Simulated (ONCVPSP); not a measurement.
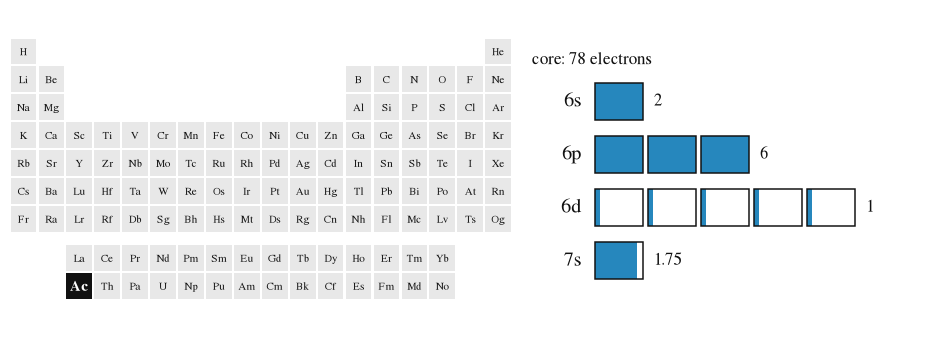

Figure 1. Left, the place of actinium in the periodic table; right, the valence shells of the reference configuration: a box for each of the 2l + 1 orbitals, shaded by the share of the shell that is filled, with the electron count at the right.

## Run report: Ac, pseudopotential generation

Actinium (Ac, Z = 89), core [Xe] 4f14 5d10, reference valence 6s2 6p6 6d1 7s1.75 (an ion of charge +0.25), valence charge 11. Computed at this level: ONCV potential, LDA (Perdew-Zunger), scalar-relativistic, made with ONCVPSP 4.0.1.

**Input**
```
# ATOM AND REFERENCE CONFIGURATION
# atsym  z   nc   nv     iexc    psfile
  Ac 89.00   13    4        3      upf
#
#   n    l    f
    1    0    2.00
    2    0    2.00
    2    1    6.00
    3    0    2.00
    3    1    6.00
    3    2   10.00
    4    0    2.00
    4    1    6.00
    4    2   10.00
    4    3   14.00
    5    0    2.00
    5    1    6.00
    5    2   10.00
    6    0    2.00
    6    1    6.00
    6    2    1.00
    7    0    1.75
#
# PSEUDOPOTENTIAL AND OPTIMIZATION
# lmax
    3
#
#   l,   rc,      ep,       ncon, nbas, qcut
    0    2.85    0.00    3    7    4.00
    1    1.90    0.00    4    9    3.50
    2    4.00    0.00    5    9    3.90
    3    3.30    0.21    4    7    3.10
#
# LOCAL POTENTIAL
# lloc, lpopt,  rc(5),   dvloc0
    4    5    1.70   -1.00
#
# VANDERBILT-KLEINMAN-BYLANDER PROJECTORs
# l, nproj, debl
    0    2    2.40
    1    2    2.00
    2    1    2.60
    3    2    2.60
#
# MODEL CORE CHARGE
# icmod, fcfact, rcfact
    3    5.25    1.35
#
# LOG DERIVATIVE ANALYSIS
# epsh1, epsh2, depsh
   -3.00    5.00    0.02
#
# OUTPUT GRID
# rlmax, drl
    6.00    0.01
#
# TEST CONFIGURATIONS
# ncnf
    4
# nvcnf
#   n    l    f
    4
    6    0    2.00
    6    1    6.00
    6    2    1.00
    7    0    2.00
#
    4
    6    0    2.00
    6    1    6.00
    6    2    1.00
    7    0    1.00
#
    4
    6    0    2.00
    6    1    6.00
    6    2    1.00
    7    0    0.00
#
    4
    6    0    2.00
    6    1    6.00
    6    2    2.00
    7    0    0.00
#
```

Hardware: 1 CPU thread, shared host.

Run as:
```bash
oncvpsp.x < Ac.dat > Ac.out
```

**Output (extracts)**
```
ONCVPSP  (Optimized Norm-Conservinng Vanderbilt PSeudopotential)
scalar-relativistic version 4.0.1

#   n    l    f        energy (Ha)
    1    0    2.00    -3.9338463E+03
    2    0    2.00    -7.2630400E+02
    2    1    6.00    -6.0987180E+02
    3    0    2.00    -1.8114142E+02
    3    1    6.00    -1.4855500E+02
    3    2   10.00    -1.1886646E+02
    4    0    2.00    -4.5014108E+01
    4    1    6.00    -3.4359001E+01
    4    2   10.00    -2.3165509E+01
    4    3   14.00    -1.1114065E+01
    5    0    2.00    -9.7105614E+00
    5    1    6.00    -6.4851371E+00
    5    2   10.00    -2.9966013E+00
    6    0    2.00    -1.5502580E+00
    6    1    6.00    -7.9392900E-01
    6    2    1.00    -1.3285146E-01
    7    0    1.75    -1.9264391E-01

Reference configufation results
  iterations    24
  all-electron total energy (Ha)   -2.56907812D+04

Begin loop to  construct optimized pseudo wave functions
and semi-local pseudopoentials for all angular momenta

Calculating optimized projector #   1

 for l=   0

    Fraction of norm inside rc  0.981557
    Optimizing pswf for qcut=   4.00 a_B^-1,  ecut=   8.02 Ha
    Residual kinetic energy error=  2.36D-06 Ha

    Energy error per electron        Cutoff
         Ha          eV             Ha
         0.01000     0.27211        1.88
         0.00100     0.02721        4.53
         0.00010     0.00272        6.15
         0.00001     0.00027        7.27

Calculating optimized projector #   2

 for l=   0

    Fraction of norm inside rc  0.141429
    Optimizing pswf for qcut=   4.00 a_B^-1,  ecut=   8.02 Ha
    Residual kinetic energy error=  8.74D-06 Ha

    Energy error per electron        Cutoff
         Ha          eV             Ha
         0.01000     0.27211        1.75
         0.00100     0.02721        4.85
         0.00010     0.00272        6.59
         0.00001     0.00027        7.93

   Wellstate for l =  1  n =  8
     eigenvalue =   1.2061
     asymptotic potential =   1.7061
     half-point radius =  4.6709

Calculating optimized projector #   1

 for l=   1

    Fraction of norm inside rc  0.496463
    Optimizing pswf for qcut=   3.49 a_B^-1,  ecut=   6.09 Ha
    Residual kinetic energy error=  1.26D-02 Ha

    Energy error per electron        Cutoff
         Ha          eV             Ha
         0.01000     0.27211        6.76
         0.00100     0.02721       49.65
         0.00010     0.00272       74.53
         0.00001     0.00027       94.46

Calculating optimized projector #   2

 for l=   1

    Fraction of norm inside rc  0.085278
    Optimizing pswf for qcut=   3.49 a_B^-1,  ecut=   6.09 Ha
    Residual kinetic energy error=  1.31D-02 Ha

    Energy error per electron        Cutoff
         Ha          eV             Ha
         0.01000     0.27211        6.63
         0.00100     0.02721       17.85
         0.00010     0.00272       66.47
         0.00001     0.00027       98.78

Calculating optimized projector #   1

 for l=   2

    Fraction of norm inside rc  0.714051
    Optimizing pswf for qcut=   3.90 a_B^-1,  ecut=   7.60 Ha
    Residual kinetic energy error=  1.40D-08 Ha

    Energy error per electron        Cutoff
         Ha          eV             Ha
         0.01000     0.27211        2.70
         0.00100     0.02721        3.88
         0.00010     0.00272        4.89
         0.00001     0.00027        5.75

WARNING wellstate: localized bound state found for n= 5 l= 3
WARNING this state with energy -0.05289611
WARNING will be used for the first projector

   Wellstate for l =  3  n =  9
     eigenvalue =   2.5471
     asymptotic potential =   3.0471
     half-point radius =  6.1114

Calculating optimized projector #   1

 for l=   3

    Fraction of norm inside rc  0.865667
    Optimizing pswf for qcut=   3.10 a_B^-1,  ecut=   4.81 Ha
    Residual kinetic energy error=  1.24D-01 Ha

    Energy error per electron        Cutoff
         Ha          eV             Ha
         0.01000     0.27211       15.67
         0.00100     0.02721       19.18
         0.00010     0.00272       25.81
         0.00001     0.00027       41.21

Calculating optimized projector #   2

 for l=   3

    Fraction of norm inside rc  0.183591
    Optimizing pswf for qcut=   3.10 a_B^-1,  ecut=   4.81 Ha
    Residual kinetic energy error=  6.91D-01 Ha

    Energy error per electron        Cutoff
         Ha          eV             Ha
         0.01000     0.27211       24.20
         0.00100     0.02721       29.52
         0.00010     0.00272       43.73
         0.00001     0.00027       70.43

Construct Vanderbilt / Kleinmman-Bylander projectors

B matrix Hermiticity error, ll=   0
   1   2    1.1727E-04

  Orthonormal projector coefficients  6.8052E+00  9.5278E-01

B matrix Hermiticity error, ll=   1
   1   2   -1.9844E-04

  Orthonormal projector coefficients  7.4437E+00  1.9604E+00

B matrix Hermiticity error, ll=   3
   1   2   -1.7919E-04

  Orthonormal projector coefficients  5.7787E+01 -2.9160E+00

Model core correction analysis
  based on d2Exc/dn_idn_j

d2excae - all-electron derivatives

   -2.097371D-02   -1.735663D-02   -5.449595D-03   -2.015452D-03
   -1.735676D-02   -1.868585D-02   -9.721325D-03   -4.139377D-03
   -5.449373D-03   -9.720947D-03   -1.579897D-02   -1.561363D-02
   -2.015360D-03   -4.138850D-03   -1.560968D-02   -2.085311D-02

d2excps - pseudofunction derivatives with no core correction

   -4.178391D-02   -2.302986D-02   -6.493076D-03   -4.282221D-03
   -2.303137D-02   -2.348785D-02   -1.099496D-02   -4.616749D-03
   -6.493270D-03   -1.099490D-02   -1.606153D-02   -1.569765D-02
   -4.283298D-03   -4.616293D-03   -1.569369D-02   -2.110834D-02

rms 2nd derivative error    5.792344E-03

rmatch, rhocmatch    1.4236    2.2305

Teter function model core charge with specified parameters

d2excps - pseudofunction derivatives with core correction

   -2.247137D-02   -1.609584D-02   -5.342709D-03   -2.428532D-03
   -1.609563D-02   -1.895926D-02   -9.973220D-03   -4.125733D-03
   -5.343136D-03   -9.973583D-03   -1.575934D-02   -1.561984D-02
   -2.428474D-03   -4.125228D-03   -1.561587D-02   -2.090391D-02

rms 2nd derivative error    6.120486E-04

Pseudoatom total energy  -30.198467

Diagnostic tests using Vanderbilt-Kleinman-Bylander pseudopotentials
  1 or more projectors used as specified by nproj input data

   l    rcore       rmatch      e in        delta e   norm test  slope test

   0   2.8664452   2.9534767  -1.5502580   0.0000037   1.0001100   1.0001020
   0   2.8664452   2.9534767  -0.1926439   0.0000044   1.0000287   0.9999674

   1   1.9084507   1.9663954  -0.7939290  -0.0000043   1.0000748   1.0000969
   1   1.9084507   1.9663954   1.2060710  -0.0000006   1.0004034   1.0004034

   2   4.0071035   4.1287678  -0.1328515  -0.0000001   0.9999998   1.0000020

   3   3.3089879   3.4094559  -0.0528961  -0.0000013   0.9997827   0.9997719
run_diag: lschvkbbe ERROR   2   6   3  60  2.54710389E+00  2.85181428E+00
   3   3.3089879   3.4094559   2.5471039   0.3047104   0.2745195   0.2854787

 Testing for bound ghosts
   n   l    E NL Schr. Eq   E Basis Diag.   E Cutoff

   1   0       -1.550254       -1.550254     23.32
       0                       -0.626902     23.32  WARNING - GHOST(-)
   2   0       -0.192640       -0.187968     23.32

   2   1       -0.793933       -0.793430    108.22

   3   2       -0.132852       -0.132759     21.47

   4   3       -0.052897       -0.052514     27.08

 Testing for highly-localized positive-energy ghosts
       l    <radius>/rc     E Basis Diag.   E Cutoff

       1        0.583963        3.625821    108.22  WARNING - GHOST(+)

       3        0.428733       11.269273     27.08  WARNING - GHOST(+)

       3        0.684787       70.074424     27.08  WARNING - GHOST(+)

Test configuration 0

   n   l     f        eae           eps        diff
   1   0  2.0000-3933.84634451
   2   0  2.0000 -726.30400485
   2   1  6.0000 -609.87179545
   3   0  2.0000 -181.14142100
   3   1  6.0000 -148.55499705
   3   2 10.0000 -118.86646343
   4   0  2.0000  -45.01410814
   4   1  6.0000  -34.35900125
   4   2 10.0000  -23.16550854
   4   3 14.0000  -11.11406528
   5   0  2.0000   -9.71056142
   5   1  6.0000   -6.48513714
   5   2 10.0000   -2.99660126
   6   0  2.0000   -1.55025802   -1.55025430    3.72D-06
   6   1  6.0000   -0.79392900   -0.79393330   -4.30D-06
   6   2  1.0000   -0.13285146   -0.13285155   -9.54D-08
   7   0  1.7500   -0.19264391   -0.19263951    4.40D-06

    Total energies and differences
      AE_ref= -2.56907812D+04  AE_tst= -2.56907812D+04  dif=  0.00D+00
      PS_ref= -3.01984668D+01  PS_tst= -3.01984668D+01  dif= -7.46D-14
      PSP excitation error=  7.46D-14

Test configuration 1

   n   l     f        eae           eps        diff
   1   0  2.0000-3933.79586129
   2   0  2.0000 -726.25364022
   2   1  6.0000 -609.82143091
   3   0  2.0000 -181.09104495
   3   1  6.0000 -148.50462126
   3   2 10.0000 -118.81609586
   4   0  2.0000  -44.96373225
   4   1  6.0000  -34.30862760
   4   2 10.0000  -23.11513889
   4   3 14.0000  -11.06369570
   5   0  2.0000   -9.66023960
   5   1  6.0000   -6.43483514
   5   2 10.0000   -2.94634877
   6   0  2.0000   -1.50020180   -1.49988536    3.16D-04
   6   1  6.0000   -0.74411675   -0.74412106   -4.31D-06
   6   2  1.0000   -0.08738425   -0.08742211   -3.79D-05
   7   0  2.0000   -0.15031720   -0.15029171    2.55D-05

    Total energies and differences
      AE_ref= -2.56907812D+04  AE_tst= -2.56908241D+04  dif= -4.28D-02
      PS_ref= -3.01984668D+01  PS_tst= -3.02412983D+01  dif= -4.28D-02
      PSP excitation error=  8.89D-06

Test configuration 2

   n   l     f        eae           eps        diff
   1   0  2.0000-3934.01340536
   2   0  2.0000 -726.47065452
   2   1  6.0000 -610.03844214
   3   0  2.0000 -181.30808469
   3   1  6.0000 -148.72165845
   3   2 10.0000 -119.03310149
   4   0  2.0000  -45.18073622
   4   1  6.0000  -34.52561604
   4   2 10.0000  -23.33210607
   4   3 14.0000  -11.28066028
   5   0  2.0000   -9.87689402
   5   1  6.0000   -6.65136470
   5   2 10.0000   -3.16258744
   6   0  2.0000   -1.71513772   -1.71627870   -1.14D-03
   6   1  6.0000   -0.95738557   -0.95738427    1.30D-06
   6   2  1.0000   -0.28091152   -0.28077755    1.34D-04
   7   0  1.0000   -0.32810337   -0.32820349   -1.00D-04

    Total energies and differences
      AE_ref= -2.56907812D+04  AE_tst= -2.56905867D+04  dif=  1.95D-01
      PS_ref= -3.01984668D+01  PS_tst= -3.00038541D+01  dif=  1.95D-01
      PSP excitation error= -8.32D-05

Test configuration 3

   n   l     f        eae           eps        diff
   1   0  2.0000-3934.26608567
   2   0  2.0000 -726.72260795
   2   1  6.0000 -610.29038618
   3   0  2.0000 -181.56001316
   3   1  6.0000 -148.97358037
   3   2 10.0000 -119.28499200
   4   0  2.0000  -45.43253377
   4   1  6.0000  -34.77737952
   4   2 10.0000  -23.58383254
   4   3 14.0000  -11.53237792
   5   0  2.0000  -10.12796390
   5   1  6.0000   -6.90218128
   5   2 10.0000   -3.41285140
   6   0  2.0000   -1.96264078   -1.96572163   -3.08D-03
   6   1  6.0000   -1.20124443   -1.20116764    7.68D-05
   6   2  1.0000   -0.49836889   -0.49800130    3.68D-04

    Total energies and differences
      AE_ref= -2.56907812D+04  AE_tst= -2.56901631D+04  dif=  6.18D-01
      PS_ref= -3.01984668D+01  PS_tst= -2.95799341D+01  dif=  6.19D-01
      PSP excitation error= -3.98D-04

Test configuration 4

   n   l     f        eae           eps        diff
   1   0  2.0000-3933.97090668
   2   0  2.0000 -726.42621919
   2   1  6.0000 -609.99404695
   3   0  2.0000 -181.26397837
   3   1  6.0000 -148.67756249
   3   2 10.0000 -118.98883109
   4   0  2.0000  -45.13690583
   4   1  6.0000  -34.48179952
   4   2 10.0000  -23.28825637
   4   3 14.0000  -11.23682783
   5   0  2.0000   -9.83318219
   5   1  6.0000   -6.60768608
   5   2 10.0000   -3.11880160
   6   0  2.0000   -1.67243282   -1.67699868   -4.57D-03
   6   1  6.0000   -0.91844740   -0.91894383   -4.96D-04
   6   2  2.0000   -0.25483563   -0.25459712    2.39D-04

    Total energies and differences
      AE_ref= -2.56907812D+04  AE_tst= -2.56905364D+04  dif=  2.45D-01
      PS_ref= -3.01984668D+01  PS_tst= -2.99528485D+01  dif=  2.46D-01
      PSP excitation error= -7.66D-04
```

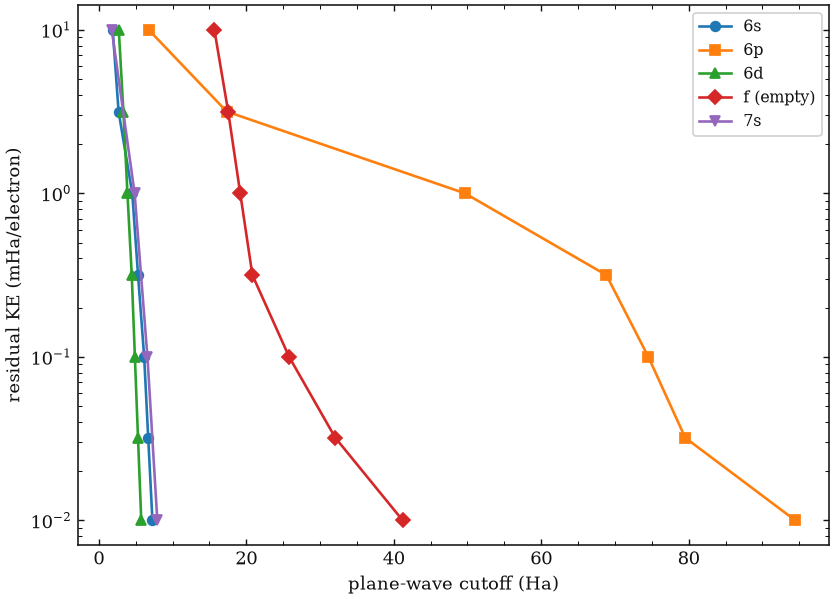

Figure 2. Residual kinetic energy of the pseudo-waves (the first of each channel, and further valence shells) beyond the plane-wave cutoff, as the generator prints it.

- Cutoffs for 1 mHa per electron: 6p: 50 Ha; f (empty): 19 Ha; 7s: 4.8 Ha; 6s: 4.5 Ha; 6d: 3.9 Ha.
- Cutoffs for the occupied states: 50 Ha for 1 mHa and 75 Ha for 0.1 mHa per electron. The first is set by 6p.
- Hardest wave at 1 mHa per electron: 6p, with rc = 1.90 bohr and qcut = 3.5 1/bohr. The optimisation minimises, but can't always remove, the kinetic energy above qcut²/2 = 6.1 Ha, and a larger rc would as a rule soften the wave at some cost in transferability. The potential isn't sound: its ghost test gives GHOST(-) flagged for s at -17.1 eV; GHOST(+) flagged for p at 98.7 eV (flags above 300 eV left out).

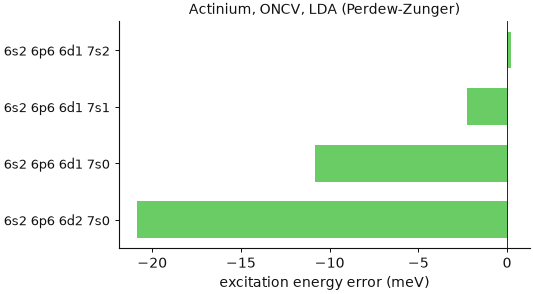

Figure 3. Errors, all-electron minus pseudo, of the energies of valence configurations relative to the unpolarised reference 6s2 6p6 6d1 7s1.75.

- Worst configuration: 6s2 6p6 6d2 7s0 (charge +1): the error is -21 meV on an all-electron energy of +6.66 eV relative to the reference, or 0.31 %.
- Configurations within 10 meV and within 50 meV: 2 and 4 of 4.
- Errors in meV: 6s2 6p6 6d1 7s2: +0.2; 6s2 6p6 6d1 7s1: -2.3; 6s2 6p6 6d1 7s0: -11; 6s2 6p6 6d2 7s0: -21.

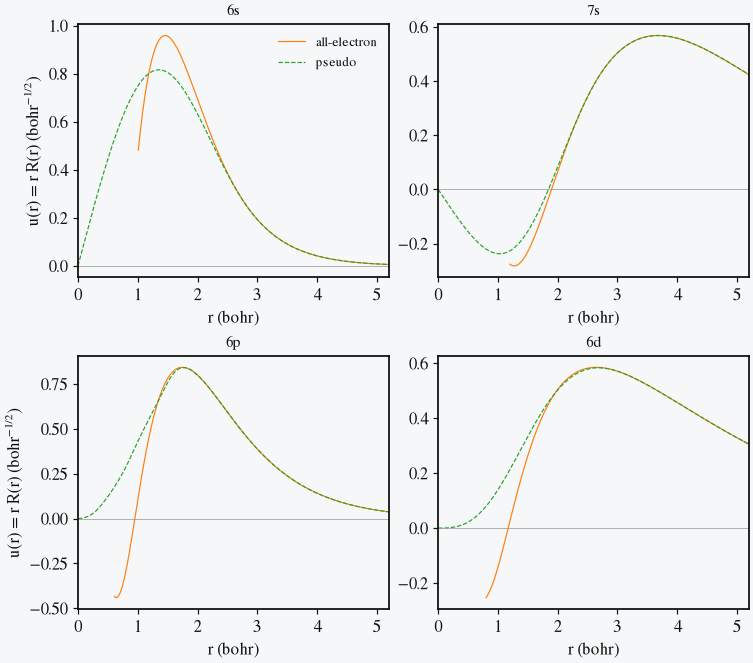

Figure 4. All-electron valence functions (solid) with their pseudo partners (dashed). The innermost oscillations of some all-electron curves aren't drawn. Reference configuration 6s2 6p6 6d1 7s1.75.

- Matching radii: 6s at 2.85 bohr; 7s at 2.85 bohr; 6p at 1.90 bohr; 6d at 4.00 bohr. The curves merge smoothly, so the plot gives these only roughly.
- Nodes of the pseudo-waves: 6s has no node; 7s has a node at about 1.8 bohr; 6p has no node; 6d has no node. A node in 7s is expected, since a lower shell of the same l is also in the valence and the two must stay orthogonal.

**Results in brief**

- outcome: generated, with a ghost state
- cutoffs needed: 50 Ha and 75 Ha (the cutoffs at which the residual kinetic energy of the hardest occupied pseudo-wave falls to 1 and 0.1 mHa per electron)
- ghost test: GHOST(-) flagged for s at -17.1 eV; GHOST(+) flagged for p at 98.7 eV (flags above 300 eV left out)
- largest excitation error: -21 meV (all-electron minus pseudo) for 6s2 6p6 6d2 7s0, out of 4 test configurations
- rms error of d²Exc/dni dnj: 5.79 mHa without and 0.61 mHa with the model core
- clearest signs, in the scattering phases, of states that the all-electron atom lacks: p near 3.6 Ha, d near 2.1 Ha
- range over which the phases arctan(r R′/R) at the test radius agree within 0.05 rad (a looser test near the poles than one of phase shifts): p: up to about 3.1 Ha; d: up to about 0.3 Ha; f: not judged, since its reference level lies on a steep step; s: not judged, the stored energies step over a narrow level
- wall time: 4.4 s

**Remarks**

The potential has a bound ghost state, so it can't be used as it stands. Warnings of the program, in the generation or the tests: wellstate: localized bound state found for n= 5 l= 3.
